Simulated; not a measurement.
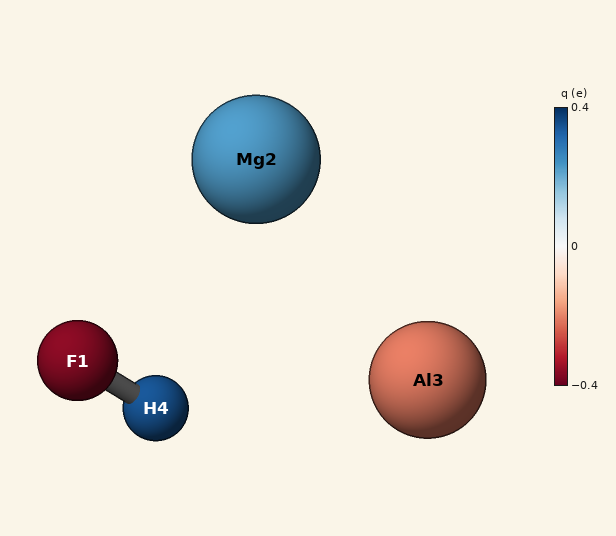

Atoms are coloured by their Mulliken charges. State: neutral, doublet. The geometry was computed by an optimisation with PBE0-D4/def2-TZVP. No frequency run is at hand to confirm it as a minimum. Properties computed with UKS PBE0-D4/def2-TZVP.

List the Mulliken charges.

| atom | value (e) |
| --- | --- |
| F1 | −0.36 |
| Mg2 | 0.23 |
| Al3 | −0.21 |
| H4 | 0.34 |

Mulliken values depend strongly on the basis set and can even reverse the polarity of a bond.

Timing: the PBE0-D4/def2-TZVP run behind this (4 atoms in its input) took 36 s (wall time) on 2 threads of Intel Xeon Platinum 8488C. The host was shared with other jobs. The program was a development build.
